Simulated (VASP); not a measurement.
## Single-point calculation of Al₃₀H₃C (part 1 of 2)

- system: Al₃₀H₃C (slab, 34 atoms in the cell)
- method: Kohn-Sham DFT of a periodic cell, PBE, VASP PAW PBE potentials, recommended, no spin polarisation (VASP 6.6.1)

It belongs to a series of runs on one base structure; here: start relaxed.

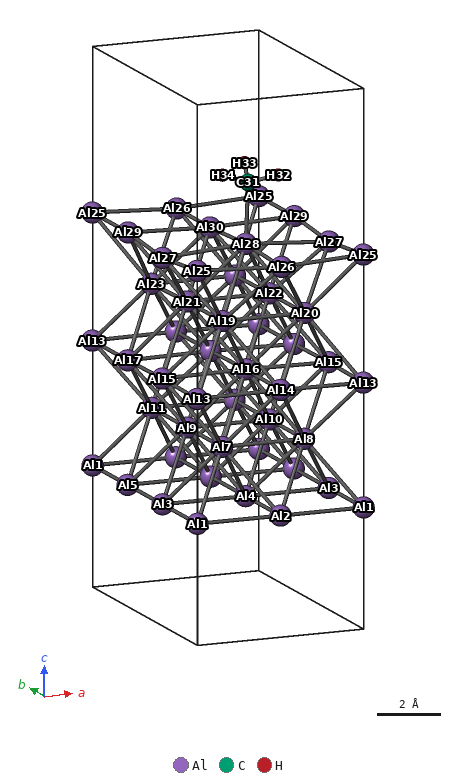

Fig. 1: The structure as given in the input (ball-and-stick view of the cell of the calculation, with the vacuum cut short, seen slightly off an axis; atoms are numbered from 1 in the order of the input).

### INCAR
```
SYSTEM = Al30H3C
PREC = Accurate
ENCUT = 520
EDIFF = 1E-6
ISMEAR = -1
SIGMA = 0.1
LREAL = Auto
LASPH = .TRUE.
NELM = 100
ALGO = Fast
ISIF = 2
LWAVE = .FALSE.
LCHARG = .TRUE.
GGA = PE
LELF = .TRUE.
LVHAR = .TRUE.
NBANDS = 72
```

### KPOINTS
```
Automatic mesh
0
G
  2 1 1
  0 0 0
```

### POSCAR
```
Al30H3C
1.0
    5.7275650000      0.0000000000      0.0000000000
    0.0000000000      8.5913470000      0.0000000000
    0.0000000000      0.0000000000     19.1000000000
Al C H
30 1 3
Direct
    0.0000000000      0.0000000000      0.0523560000
    0.5000000000      0.0000000000      0.0523560000
    0.0000000000      0.3333333000      0.0523560000
    0.5000000000      0.3333333000      0.0523560000
    0.0000000000      0.6666667000      0.0523560000
    0.5000000000      0.6666667000      0.0523560000
    0.2529893404      0.1669413024      0.1600961234
    0.7470765636      0.1669931006      0.1600989271
    0.2528543363      0.4998597665      0.1600107152
    0.7471939004      0.4997567029      0.1600227211
    0.2510180200      0.8335771844      0.1604023874
    0.7487677871      0.8336110146      0.1602020464
   -0.0003530995      0.0023976111      0.2656487795
    0.4999557084     -0.0005512256      0.2673818693
   -0.0009010059      0.3336342806      0.2675580111
    0.5003047539      0.3335011037      0.2693285990
   -0.0003075339      0.6643205057      0.2656368377
    0.4999770213      0.6675422506      0.2673349585
    0.2535461074      0.1641309134      0.3755989640
    0.7480198857      0.1643449850      0.3757633712
    0.2531762636      0.5023236852      0.3753367776
    0.7483055606      0.5020120549      0.3754823222
    0.2483038114      0.8335001450      0.3727037905
    0.7520374624      0.8334193215      0.3726322761
    0.0008001192      0.0035916950      0.4845901666
    0.5001460588     -0.0088594210      0.4787650757
    0.0016644767      0.3339065199      0.4738325009
    0.5012041697      0.3332690116      0.4840333944
    0.0005361271      0.6624422148      0.4845393039
    0.4999125108      0.6740835204      0.4781226360
    0.5100091599      0.3258760960      0.5896629199
    0.6373535734      0.2385861006      0.6074883946
    0.5602300020      0.4400973827      0.6107216756
    0.3364539759      0.2944172780      0.6099554248
```

Run as:
```bash
cat potpaw_PBE.64/Al/POTCAR potpaw_PBE.64/C/POTCAR potpaw_PBE.64/H/POTCAR > POTCAR
mpirun -np 1 vasp_std > vasp.out
```

### OSZICAR
```
N       E                     dE             d eps       ncg     rms          rms(c)
DAV:   1     0.252064279186E+03    0.25206E+03   -0.31316E+04   288   0.101E+03
DAV:   2    -0.101625858284E+03   -0.35369E+03   -0.32982E+03   352   0.161E+02
DAV:   3    -0.130701914031E+03   -0.29076E+02   -0.28109E+02   400   0.415E+01
DAV:   4    -0.131893111098E+03   -0.11912E+01   -0.11856E+01   400   0.942E+00
DAV:   5    -0.131956472329E+03   -0.63361E-01   -0.63351E-01   432   0.223E+00    0.117E+01
RMM:   6    -0.125930959410E+03    0.60255E+01   -0.20399E+01   321   0.607E+00    0.552E+00
RMM:   7    -0.125576422617E+03    0.35454E+00   -0.38851E+00   338   0.410E+00    0.372E+00
RMM:   8    -0.125295925244E+03    0.28050E+00   -0.68957E-01   363   0.192E+00    0.273E+00
RMM:   9    -0.125031066482E+03    0.26486E+00   -0.26082E-01   356   0.979E-01    0.155E+00
RMM:  10    -0.124959742286E+03    0.71324E-01   -0.17242E-01   340   0.839E-01    0.486E-01
RMM:  11    -0.124949619685E+03    0.10123E-01   -0.47807E-02   371   0.409E-01    0.285E-01
RMM:  12    -0.124943605038E+03    0.60146E-02   -0.14579E-02   360   0.255E-01    0.162E-01
RMM:  13    -0.124942533270E+03    0.10718E-02   -0.53315E-03   355   0.156E-01    0.733E-02
RMM:  14    -0.124946083769E+03   -0.35505E-02   -0.37400E-03   351   0.126E-01    0.377E-02
RMM:  15    -0.124947995750E+03   -0.19120E-02   -0.80865E-04   381   0.779E-02    0.218E-02
RMM:  16    -0.124949200288E+03   -0.12045E-02   -0.25309E-04   363   0.505E-02    0.142E-02
RMM:  17    -0.124949764019E+03   -0.56373E-03   -0.92185E-05   367   0.289E-02    0.102E-02
RMM:  18    -0.124949843104E+03   -0.79086E-04   -0.29251E-05   351   0.159E-02    0.774E-03
RMM:  19    -0.124949859232E+03   -0.16128E-04   -0.80535E-06   286   0.796E-03    0.312E-03
RMM:  20    -0.124949860856E+03   -0.16239E-05   -0.23746E-06   238   0.455E-03    0.290E-03
RMM:  21    -0.124949861490E+03   -0.63348E-06   -0.63034E-07   187   0.287E-03
   1 F= -.12494986E+03 E0= -.12467534E+03  d E =-.549042E+00
```

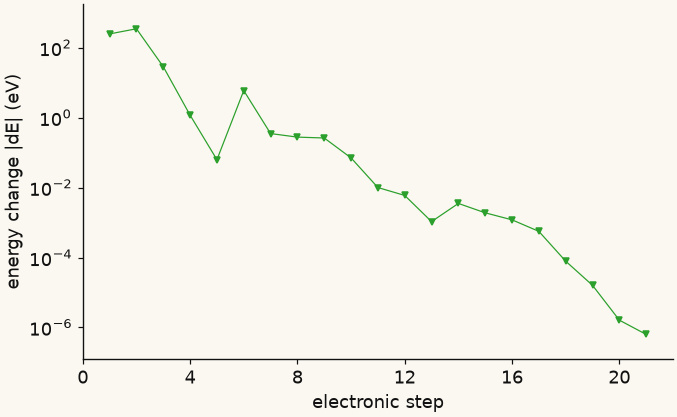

Fig. 2: Convergence of the self-consistent field: energy change |dE| against the electronic step. It takes 21 electronic steps. The density is held fixed in the first few steps, and dE rises again when its update begins.

### Parts of OUTCAR
```
SYSTEM = Al30H3C
   PREC = Accurate
   ENCUT = 520
   EDIFF = 1E-6
   ISMEAR = -1
   LREAL = Auto
   LASPH = .TRUE.
   NELM = 100
   ISIF = 2
   GGA = PE

 ion  position               nearest neighbor table
   1  0.000  0.000  0.052-   3 2.86   5 2.86   2 2.86   2 2.86  12 2.89  11 2.89   7 2.90   8 2.90

   2  0.500  0.000  0.052-   4 2.86   6 2.86   1 2.86   1 2.86   7 2.88   8 2.88  12 2.88  11 2.89

   3  0.000  0.333  0.052-   1 2.86   4 2.86   4 2.86   5 2.86  10 2.89   9 2.89   8 2.89   7 2.89

   4  0.500  0.333  0.052-   2 2.86   3 2.86   3 2.86   6 2.86  10 2.88   9 2.88   7 2.88   8 2.88

   5  0.000  0.667  0.052-   1 2.86   6 2.86   6 2.86   3 2.86  12 2.89   9 2.89  10 2.90  11 2.90

   6  0.500  0.667  0.052-   2 2.86   5 2.86   5 2.86   4 2.86   9 2.88  10 2.88  12 2.89  11 2.89

   7  0.253  0.167  0.160-   8 2.83  13 2.86   9 2.86  11 2.86  14 2.88   4 2.88   2 2.88   3 2.89
                            15 2.89   1 2.90   8 2.90  16 2.90
   8  0.747  0.167  0.160-   7 2.83  13 2.86  10 2.86  12 2.86  14 2.88   4 2.88   2 2.88  15 2.89
                             3 2.89   1 2.90   7 2.90  16 2.90
   9  0.253  0.500  0.160-  10 2.83  17 2.86   7 2.86  11 2.87   4 2.88  18 2.88   6 2.88  15 2.89
                             3 2.89   5 2.89  10 2.90  16 2.90
  10  0.747  0.500  0.160-   9 2.83  17 2.86   8 2.86  12 2.87   4 2.88  18 2.88   6 2.88  15 2.89
                             3 2.89   5 2.90   9 2.90  16 2.90
  11  0.251  0.834  0.160-  12 2.85   7 2.86  13 2.87   9 2.87  17 2.87  14 2.87  18 2.87  12 2.88
                             2 2.89   6 2.89   1 2.89   5 2.90
  12  0.749  0.834  0.160-  11 2.85   8 2.86  13 2.87  10 2.87  17 2.87  14 2.87  18 2.87  11 2.88
                             2 2.88   6 2.89   1 2.89   5 2.89
  13  1.000  0.002  0.266-  15 2.85   8 2.86   7 2.86  14 2.86  14 2.87  11 2.87  12 2.87  24 2.88
                            23 2.88  20 2.90  17 2.90  19 2.91
  14  0.500  0.999  0.267-  18 2.85  23 2.86  24 2.86  13 2.86  13 2.87  16 2.87  11 2.87  12 2.87
                            19 2.88   7 2.88   8 2.88  20 2.88
  15  0.999  0.334  0.268-  17 2.84  13 2.85  16 2.86  16 2.87  10 2.89   8 2.89   9 2.89   7 2.89
                            22 2.90  20 2.91  21 2.91  19 2.92
  16  0.500  0.334  0.269-  15 2.86  21 2.86  22 2.87  19 2.87  18 2.87  14 2.87  15 2.87  20 2.87
                             8 2.90  10 2.90   7 2.90   9 2.90
  17  1.000  0.664  0.266-  15 2.84  10 2.86   9 2.86  18 2.86  18 2.87  11 2.87  12 2.87  24 2.88
                            23 2.88  22 2.90  21 2.90  13 2.90
  18  0.500  0.668  0.267-  14 2.85  24 2.86  23 2.86  17 2.86  17 2.87  16 2.87  11 2.87  12 2.87
                            21 2.88   9 2.88  10 2.88  22 2.88
  19  0.254  0.164  0.376-  27 2.78  20 2.83  23 2.84  26 2.84  16 2.87  14 2.88  25 2.89  20 2.90
                            28 2.90  21 2.91  13 2.91  15 2.92
  20  0.748  0.164  0.376-  27 2.78  19 2.83  24 2.84  26 2.85  16 2.87  14 2.88  25 2.89  28 2.90
                            19 2.90  22 2.90  13 2.90  15 2.91
  21  0.253  0.502  0.375-  27 2.78  30 2.83  22 2.84  23 2.85  16 2.86  18 2.88  29 2.89  22 2.89
                            17 2.90  28 2.90  19 2.91  15 2.91
  22  0.748  0.502  0.375-  27 2.78  21 2.84  30 2.84  24 2.85  16 2.87  18 2.88  29 2.89  21 2.89
                            28 2.90  15 2.90  20 2.90  17 2.90
  23  0.248  0.834  0.373-  30 2.83  26 2.83  19 2.84  24 2.84  21 2.85  14 2.86  18 2.86  13 2.88
                            17 2.88  24 2.89  25 2.95  29 2.96
  24  0.752  0.833  0.373-  30 2.83  26 2.83  23 2.84  20 2.84  22 2.85  18 2.86  14 2.86  13 2.88
                            17 2.88  23 2.89  25 2.96  29 2.96
  25  0.001  0.004  0.485-  27 2.85  26 2.86  26 2.87  20 2.89  19 2.89  29 2.93  23 2.95  24 2.96

  26  0.500  0.991  0.479-  30 2.72  23 2.83  24 2.83  19 2.84  20 2.85  25 2.86  25 2.87  28 2.94

  27  0.002  0.334  0.474-  21 2.78  22 2.78  19 2.78  20 2.78  29 2.83  25 2.85  28 2.87  28 2.87

  28  0.501  0.333  0.484-  31 2.02  27 2.87  27 2.87  20 2.90  22 2.90  19 2.90  21 2.90  30 2.93
                            26 2.94
  29  0.001  0.662  0.485-  27 2.83  30 2.86  30 2.87  22 2.89  21 2.89  25 2.93  23 2.96  24 2.96

  30  0.500  0.674  0.478-  26 2.72  23 2.83  24 2.83  21 2.83  22 2.84  29 2.86  29 2.87  28 2.93

  31  0.510  0.326  0.590-  33 1.10  32 1.10  34 1.10  28 2.02
  32  0.637  0.239  0.607-  31 1.10
  33  0.560  0.440  0.611-  31 1.10
  34  0.336  0.294  0.610-  31 1.10

  LATTYP: Found a simple orthorhombic cell.
 ALAT       =     5.7275650000
 B/A-ratio  =     1.4999999127
 C/A-ratio  =     3.3347504568

  Lattice vectors:

 A1 = (   5.7275650000,   0.0000000000,   0.0000000000)
 A2 = (   0.0000000000,   8.5913470000,   0.0000000000)
 A3 = (   0.0000000000,   0.0000000000,  19.1000000000)

Analysis of symmetry for initial positions (statically):
=====================================================================
 Subroutine PRICEL returns:
 Original cell was already a primitive cell.

 Routine SETGRP: Setting up the symmetry group for a
 simple orthorhombic supercell.

 Subroutine GETGRP returns: Found  1 space group operations
 (whereof  1 operations were pure point group operations)
 out of a pool of  8 trial point group operations.

The static configuration has the point symmetry C_1 .

Analysis of symmetry for dynamics (positions and initial velocities):
=====================================================================
 Subroutine PRICEL returns:
 Original cell was already a primitive cell.

 Routine SETGRP: Setting up the symmetry group for a
 simple orthorhombic supercell.

 Subroutine GETGRP returns: Found  1 space group operations
 (whereof  1 operations were pure point group operations)
 out of a pool of  8 trial point group operations.

The dynamic configuration has the point symmetry C_1 .

 Subroutine INISYM returns: Found  1 space group operations
 (whereof  1 operations are pure point group operations),
 and found     1 'primitive' translations

----------------------------------------------------------------------------------------

                                     Primitive cell

  volume of cell :     939.8632

  direct lattice vectors                    reciprocal lattice vectors
     5.727565000  0.000000000  0.000000000     0.174594265  0.000000000  0.000000000
     0.000000000  8.591347000  0.000000000     0.000000000  0.116396183  0.000000000
     0.000000000  0.000000000 19.100000000     0.000000000  0.000000000  0.052356021

  length of vectors
     5.727565000  8.591347000 19.100000000     0.174594265  0.116396183  0.052356021

  position of ions in fractional coordinates (direct lattice)
     0.000000000  0.000000000  0.052356000
     0.500000000  0.000000000  0.052356000
     0.000000000  0.333333300  0.052356000
     0.500000000  0.333333300  0.052356000
     0.000000000  0.666666700  0.052356000
     0.500000000  0.666666700  0.052356000
     0.252989340  0.166941302  0.160096123
     0.747076564  0.166993101  0.160098927
     0.252854336  0.499859767  0.160010715
     0.747193900  0.499756703  0.160022721
     0.251018020  0.833577184  0.160402387
     0.748767787  0.833611015  0.160202046
     0.999646900  0.002397611  0.265648779
     0.499955708  0.999448774  0.267381869
     0.999098994  0.333634281  0.267558011
     0.500304754  0.333501104  0.269328599
     0.999692466  0.664320506  0.265636838
     0.499977021  0.667542251  0.267334959
     0.253546107  0.164130913  0.375598964
     0.748019886  0.164344985  0.375763371
     0.253176264  0.502323685  0.375336778
     0.748305561  0.502012055  0.375482322
     0.248303811  0.833500145  0.372703790
     0.752037462  0.833419322  0.372632276
     0.000800119  0.003591695  0.484590167
     0.500146059  0.991140579  0.478765076
     0.001664477  0.333906520  0.473832501
     0.501204170  0.333269012  0.484033394
     0.000536127  0.662442215  0.484539304
     0.499912511  0.674083520  0.478122636
     0.510009160  0.325876096  0.589662920
     0.637353573  0.238586101  0.607488395
     0.560230002  0.440097383  0.610721676
     0.336453976  0.294417278  0.609955425

  ion indices of the primitive-cell ions
   primitive index   ion index
                 1           1
                 2           2
                 3           3
                 4           4
                 5           5
                 6           6
                 7           7
                 8           8
                 9           9
                10          10
                11          11
                12          12
                13          13
                14          14
                15          15
                16          16
                17          17
                18          18
                19          19
                20          20
                21          21
                22          22
                23          23
                24          24
                25          25
                26          26
                27          27
                28          28
                29          29
                30          30
                31          31
                32          32
                33          33
                34          34

----------------------------------------------------------------------------------------

 KPOINTS: Automatic mesh

Automatic generation of k-mesh.
 Grid dimensions read from file:
 generate k-points for:    2    1    1

 Generating k-lattice:

  Cartesian coordinates                     Fractional coordinates (reciprocal lattice)
     0.087297132  0.000000000  0.000000000     0.500000000  0.000000000  0.000000000
     0.000000000  0.116396183  0.000000000     0.000000000  1.000000000  0.000000000
     0.000000000  0.000000000  0.052356021     0.000000000  0.000000000  1.000000000

  Length of vectors
     0.087297132  0.116396183  0.052356021

  Shift w.r.t. Gamma in fractional coordinates (k-lattice)
     0.000000000  0.000000000  0.000000000

 Subroutine IBZKPT returns following result:
 ===========================================

 Found      2 irreducible k-points:

 Following reciprocal coordinates:
            Coordinates               Weight
  0.000000  0.000000  0.000000      1.000000
  0.500000  0.000000  0.000000      1.000000
```

The PBE single point behind this (34 atoms in its input) took 5.3 min of wall time on one MPI rank of Intel Xeon Platinum 8488C (Sapphire Rapids). The host was shared with other jobs, which can slow a run.
